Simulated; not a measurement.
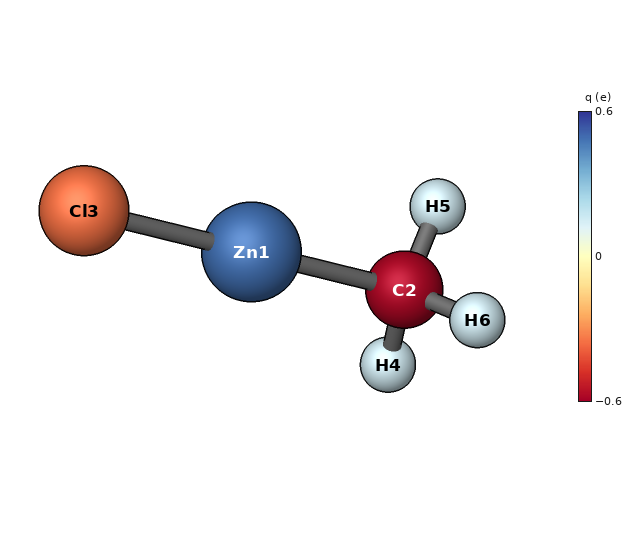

Atoms are coloured by their Mulliken charges. Computed geometry: PBE0-D4/def2-TZVP optimisation. Properties computed with RKS PBE0-D4/def2-TZVP.

Give the Mulliken charges atom by atom.

```
atom  value (e)
 Zn1       0.48
  C2      −0.57
 Cl3      −0.35
  H4       0.15
  H5       0.15
  H6       0.15
```

Mulliken values depend strongly on the basis set and can even reverse the polarity of a bond.

The PBE0-D4/def2-TZVP vibrational analysis behind this (6 atoms in its input) needed 73 s of wall time on 4 threads of Intel Xeon at 2.5 GHz. The host was shared, so the time is rough. The program was a development build.
